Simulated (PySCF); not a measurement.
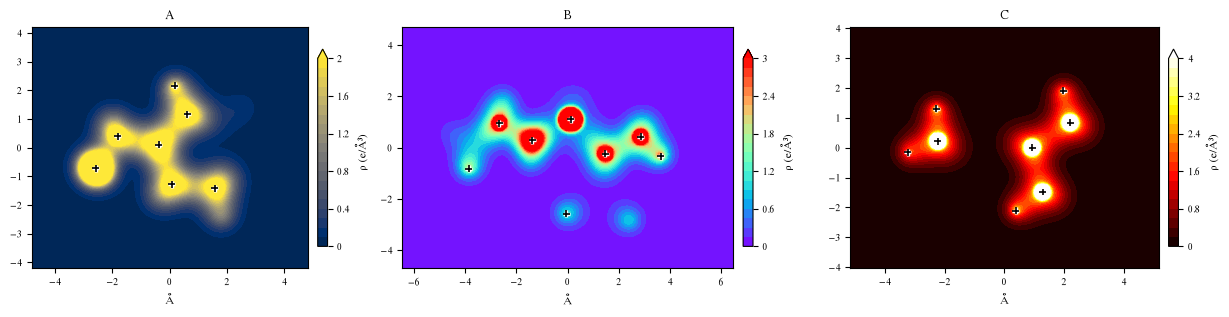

The electron density of 3 systems, each on a plane through atoms (crosses mark nuclei in the plane).

These are results of PySCF 2.14.0, PBE0/pcSseg-1, SCF density, gas phase, non-relativistic, not measurements.

System 1: C7H17NSi, the plane of atoms C5, C6 and H20. Geometry: GFN2-xTB.

```yaml
atoms:
  - { symbol: C, position_ang: [3.5301, 1.1317, 0.0622] }
  - { symbol: C, position_ang: [2.9343, -0.2356, -0.2527] }
  - { symbol: N, position_ang: [1.5009, -0.1579, -0.3815] }
  - { symbol: Si, position_ang: [0.4345, -1.4197, 0.0594] }
  - { symbol: C, position_ang: [-1.3372, -0.7806, -0.2225] }
  - { symbol: C, position_ang: [-2.3436, -1.8817, 0.0984] }
  - { symbol: C, position_ang: [-1.6337, 0.4401, 0.6165] }
  - { symbol: C, position_ang: [-2.7266, 1.3875, 0.2162] }
  - { symbol: C, position_ang: [-1.2916, 1.8139, 0.1290] }
  - { symbol: H, position_ang: [4.6062, 1.0556, 0.1952] }
  - { symbol: H, position_ang: [3.3281, 1.8283, -0.7492] }
  - { symbol: H, position_ang: [3.0867, 1.5257, 0.9729] }
  - { symbol: H, position_ang: [3.1529, -0.9343, 0.5563] }
  - { symbol: H, position_ang: [3.3955, -0.6351, -1.1680] }
  - { symbol: H, position_ang: [1.2233, 0.5155, -1.0787] }
  - { symbol: H, position_ang: [0.6745, -1.7109, 1.4784] }
  - { symbol: H, position_ang: [0.6057, -2.6743, -0.7003] }
  - { symbol: H, position_ang: [-1.4687, -0.5084, -1.2751] }
  - { symbol: H, position_ang: [-2.2554, -2.1835, 1.1398] }
  - { symbol: H, position_ang: [-3.3632, -1.5361, -0.0692] }
  - { symbol: H, position_ang: [-2.1699, -2.7569, -0.5230] }
  - { symbol: H, position_ang: [-1.5191, 0.2664, 1.6805] }
  - { symbol: H, position_ang: [-3.3494, 1.8227, 0.9835] }
  - { symbol: H, position_ang: [-3.2522, 1.1955, -0.7078] }
  - { symbol: H, position_ang: [-0.9257, 2.5418, 0.8373] }
  - { symbol: H, position_ang: [-0.8574, 1.9127, -0.8546] }
```

System 2: C7H12F (SMILES FC[C+]1CCCCC1) (charge +1), the plane of atoms C2, C3 and C4. Geometry: GFN2-xTB.

```xyz
20

F     2.5711   -1.8260    0.3434
C     2.3460   -0.5121    0.0903
C     0.9333   -0.2415   -0.2002
C    -0.0415   -1.3037   -0.1101
C    -1.4744   -0.8263   -0.2668
C    -1.6794    0.3857    0.6457
C    -0.7756    1.5472    0.2366
C     0.4820    1.0832   -0.5602
H     3.0011   -0.2095   -0.7424
H     2.6725    0.0612    0.9753
H     0.1138   -1.8471    0.8360
H     0.2174   -2.0840   -0.8440
H    -1.6805   -0.5434   -1.3010
H    -2.1641   -1.6248    0.0013
H    -1.4603    0.0852    1.6716
H    -2.7213    0.6981    0.6095
H    -1.3177    2.2612   -0.3806
H    -0.4229    2.0775    1.1208
H     1.2682    1.8372   -0.5304
H     0.1271    0.9926   -1.5981
```

System 3: C6H14S (SMILES CC[C@H](S)C(C)C), the plane of atoms C5, C6 and H17. Geometry: GFN2-xTB.

```csv
atom,x (Å),y (Å),z (Å)
C,2.4707,-0.0828,0.2082
C,1.3403,0.8805,0.5533
C,0.1382,0.7604,-0.3808
S,-0.9927,2.1787,-0.0785
C,-0.6009,-0.5850,-0.3450
C,-1.2632,-0.8775,0.9992
C,-1.6391,-0.6456,-1.4639
H,3.3349,0.1255,0.8347
H,2.7654,0.0319,-0.8326
H,2.1755,-1.1157,0.3735
H,1.0246,0.7197,1.5867
H,1.7174,1.9038,0.4827
H,0.4723,0.9366,-1.4081
H,-1.1000,2.0022,1.2365
H,0.1504,-1.3595,-0.5366
H,-1.7165,-1.8658,0.9775
H,-0.5419,-0.8572,1.8129
H,-2.0484,-0.1529,1.2041
H,-2.1442,-1.6083,-1.4583
H,-1.1679,-0.5083,-2.4350
H,-2.3837,0.1361,-1.3310
```

Match each panel to its system.

Panel A is system 2, C7H12F: the plane holds F, C and H. C–F (1.36 Å): ρ is about 2.2 e/Å³ halfway, with its minimum of 1.8 e/Å³ about 0.5 Å from C. Panel B is system 1, C7H17NSi: the plane holds C, N, Si and H. C–N (1.44 Å): the density is about 1.9 e/Å³ at the midpoint. Panel C is system 3, C6H14S: the plane holds C and H. C–C (1.53 Å): ρ is about 1.6 e/Å³ halfway.

Cost: 3 timed runs behind this (PBE0/pcSseg-1 NMR shielding; inputs of 20 to 26 atoms) needed 31 to 51 s of wall time each, on one thread of Arm Neoverse V2 or Intel Xeon 6975P-C. The hosts were shared with other jobs.
